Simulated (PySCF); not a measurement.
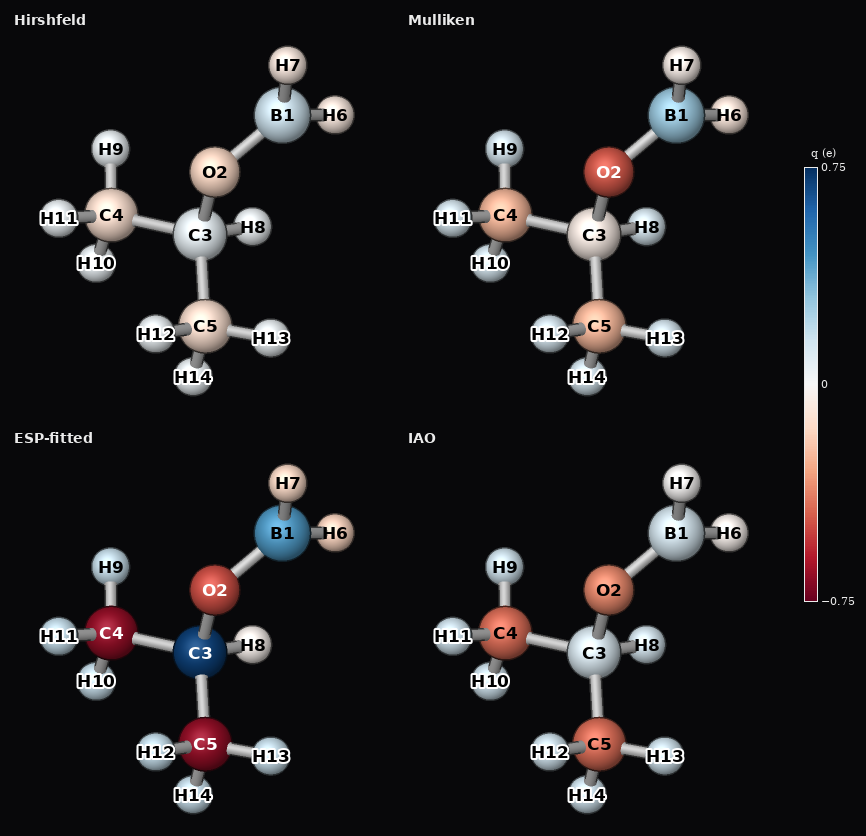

Atomic charges of one calculation by 4 schemes, on one colour scale. The geometry was computed by an optimisation with PBE0-D3(BJ)/def2-SVP. No frequency run is at hand to confirm it as a minimum. Level of theory: PBE0/pcSseg-1 in chloroform (IEF-PCM) (PySCF 2.14.0).

### Which scheme gives the most polar picture (largest mean size of the charges)?

The ESP-fitted charges are the largest in size here, and the Hirshfeld charges the smallest.

### On which atom do the schemes disagree most?

On C3 (from −0.06 to 0.70 e).

List the charges (e), one line for each set of equivalent atoms.

| atom | Hirshfeld | Mulliken | ESP-fitted | IAO |
| --- | --- | --- | --- | --- |
| B1 | 0.15 | 0.28 | 0.43 | 0.13 |
| O2 | −0.15 | −0.47 | −0.48 | −0.36 |
| C3 | 0.06 | −0.06 | 0.70 | 0.11 |
| C4, C5 | −0.12 | −0.24 | −0.66 | −0.42 |
| H6 | −0.07 | −0.09 | −0.16 | −0.03 |
| H7 | −0.07 | −0.05 | −0.14 | −0.01 |
| H8 | 0.04 | 0.12 | −0.03 | 0.13 |
| H9, H13 | 0.04 | 0.13 | 0.17 | 0.15 |
| H10, H14 | 0.05 | 0.12 | 0.17 | 0.15 |
| H11, H12 | 0.04 | 0.12 | 0.17 | 0.14 |

Time and hardware: the PBE0/pcSseg-1 NMR shielding run behind this (14 atoms in its input) took 32 s on one thread (processor not recorded).
